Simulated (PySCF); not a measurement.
# C$_{3}$H$_{7}$ClOSi (SMILES C=C[C@H](Cl)[SiH2]O): what the fields show

```xyz
13

C     2.1862   -0.0545   -0.6538
C     1.1171   -0.4286    0.0279
C     0.1063    0.5099    0.5615
Cl   -0.2075    0.1261    2.2998
Si   -1.6011    0.3628   -0.3222
O    -2.2211   -1.1070   -0.0619
H     2.8774   -0.7696   -1.0647
H     2.4069    0.9851   -0.8338
H     0.9140   -1.4769    0.1999
H     0.4851    1.5310    0.5504
H    -1.4121    0.4030   -1.7631
H    -2.4413    1.4209    0.2334
H    -2.2144   -1.5016    0.8087
```

Geometry: GFN2-xTB.

Method: PySCF, wB97X-D/def2-SVPD, SCF density, gas phase.

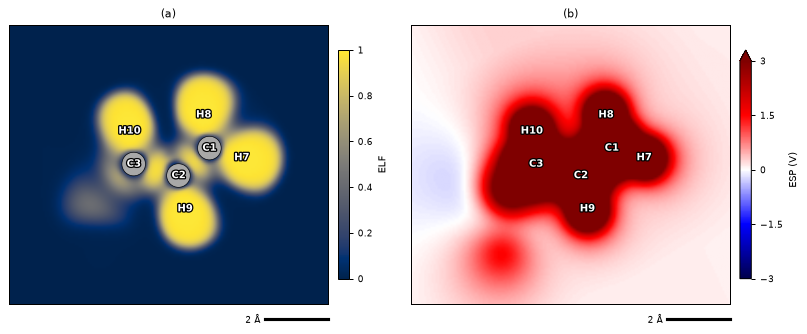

Figure 1. (a) electron localisation function; (b) electrostatic potential on the plane of atoms H7, C1 and H8. Grey discs cover the atomic cores in the ELF map.

Question: What does the map show?

Answer:
- The section cuts through C and H sites.
- C–C (1.32 Å): the ELF peaks at about 0.95 between the atoms; a multiple bond.
- C–C (1.48 Å): the ELF peaks at about 0.95 between the atoms, as expected for a covalent bond.
- C–H (1.08 Å): the ELF climbs to about 1 towards the hydrogen, as it does in any bond to H; a covalent bond by its length.
- The potential has no marked negative region in this plane.

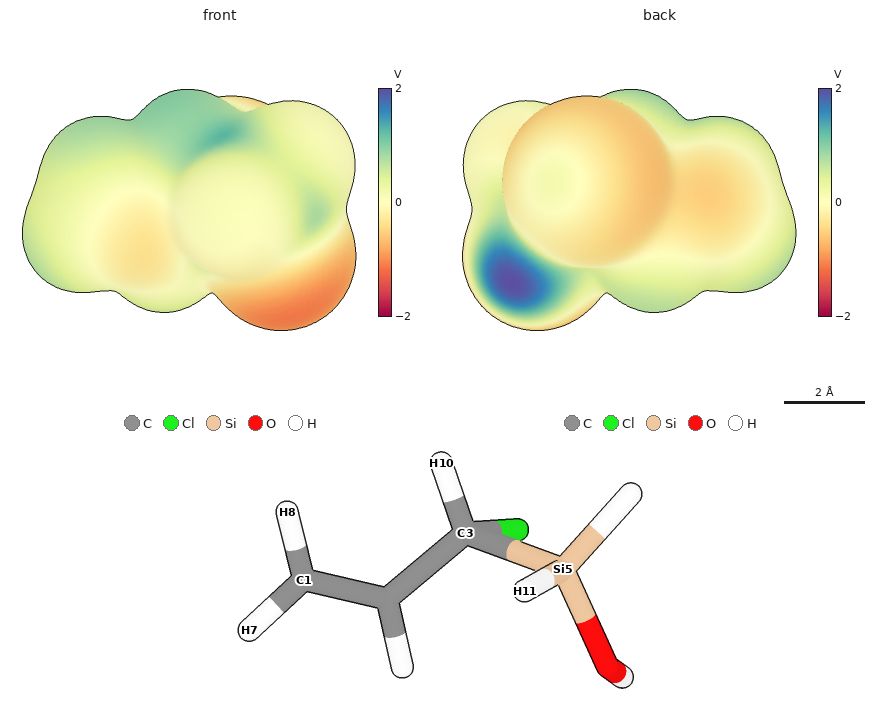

Figure 2. The electrostatic potential painted on the density surface at 0.001 e/bohr³, seen from the front and from behind; red is negative and blue positive. The bare structure is drawn below in the same view.

Question: Which sites attract a positive test charge, and which a negative one?

Answer: A positive charge is drawn to the negative regions and a negative charge to the positive ones. The most negative region (about −1.1 V) lies over O6, the most positive (about +1.9 V) over H13. O6 is a likely acceptor of a hydrogen bond.

Question: What dipole moment does the calculation give?

Answer: Its dipole moment is 1.08 D.

Run time: the TDDFT wB97X-D/def2-SVPD run behind this (13 atoms in its input) needed 62 s (wall time) on one thread of Arm Neoverse N1, with a peak memory of 0.79 GiB. The host was shared, so the time is rough.
